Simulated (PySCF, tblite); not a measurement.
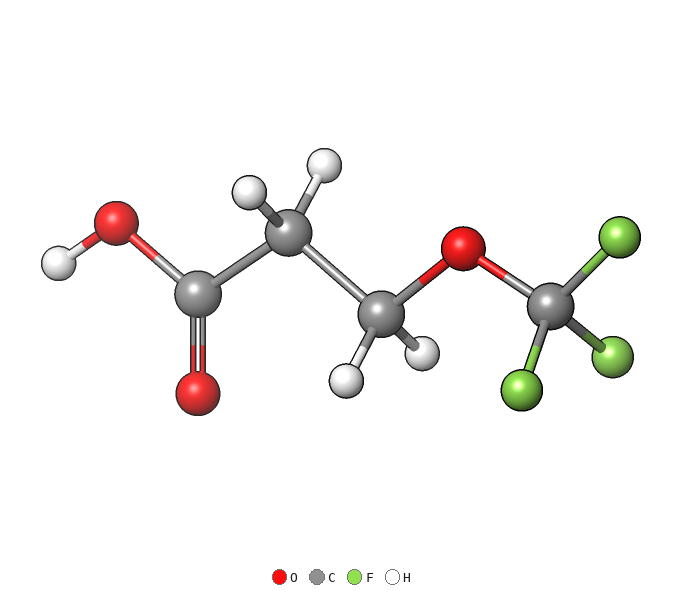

A ball-and-stick model of a molecule.

The computed structure is the end point of a GFN2-xTB optimisation. A GFN2-xTB frequency run at this geometry shows a minimum.

What is the molecular formula?

Answer. C4H5F3O3, 15 atoms: 4 carbon, 5 hydrogen, 3 fluorine and 3 oxygen.

What is the point group of this geometry?

Answer. Cs.

Does it have rings?

Answer. It has no ring.

The parts below concern this one geometry. Atoms keep their numbers from picture to picture.

Electronic properties

A GFN2-xTB frequency run at this geometry shows a minimum. Level of theory: PBE0/pcSseg-1, gas phase (PySCF 2.14.0).

What does the calculation give?

- dipole moment: 3.34 D
- HOMO energy (Kohn–Sham orbital): −8.68 eV
- LUMO energy (Kohn–Sham orbital): −0.15 eV
- HOMO–LUMO gap: 8.52 eV

NMR shielding

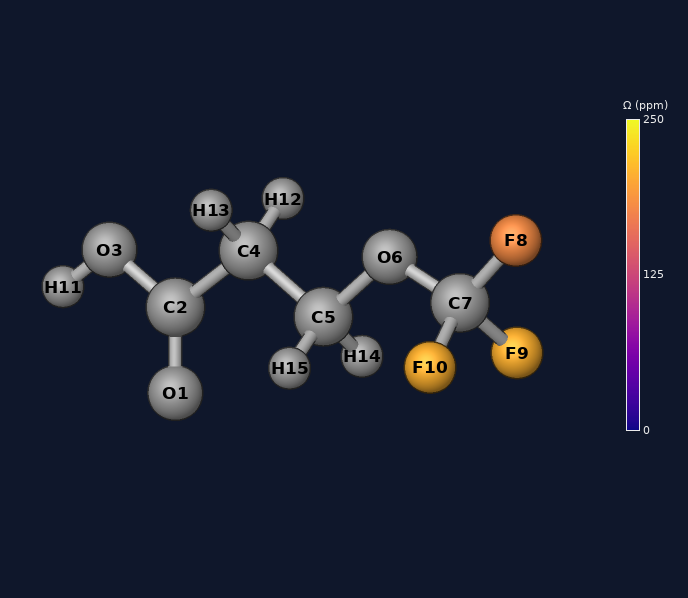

The F atoms are coloured by the span of their shielding tensor. A GFN2-xTB frequency run at this geometry shows a minimum. Level of theory: GIAO PBE0/pcSseg-1 NMR shielding, non-relativistic, gas phase (PySCF 2.14.0). Principal shieldings σ11 ≤ σ22 ≤ σ33, span Ω = σ33 − σ11, skew κ = 3(σiso − σ22)/Ω.

Which F atom has the most anisotropic shielding?

Answer. F9, F10, with a span of 206 ppm.

Give the shielding tensors of the F atoms.

| atom | σ11 | σ22 | σ33 | σiso | Ω | κ |
| --- | --- | --- | --- | --- | --- | --- |
| F8 | 175.6 | 209.9 | 356.8 | 247.4 | 181.2 | 0.62 |
| F9, F10 | 158.1 | 227.4 | 364.2 | 249.9 | 206.1 | 0.33 |

Shieldings and span in ppm.

Charges

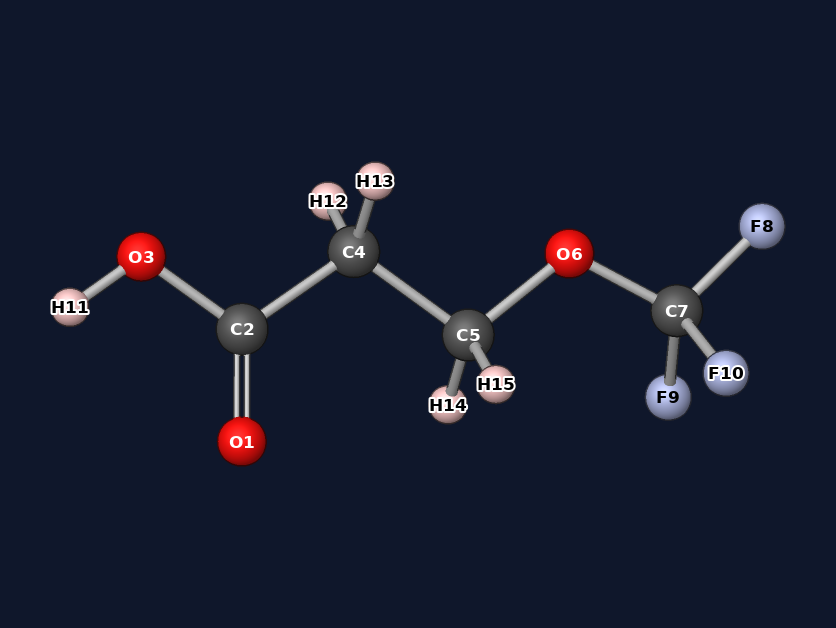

The questions are on IAO charges. A GFN2-xTB frequency run at this geometry shows a minimum. Level of theory: PBE0/pcSseg-1, gas phase (PySCF 2.14.0).

List the IAO charges.

```csv
atom,value (e)
O1,−0.46
C2,0.54
O3,−0.48
C4,−0.32
C5,−0.06
O6,−0.36
C7,0.95
F8,−0.27
F9,−0.30
F10,−0.30
H11,0.38
H12,0.18
H13,0.18
H14,0.16
H15,0.16
```

Wall times with 15 atoms in the input: PBE0/pcSseg-1 NMR shielding in PySCF, 28 s, on one thread of Arm Neoverse V1. Time covers all that its run computed. The hosts were shared with other jobs, which can slow a run.
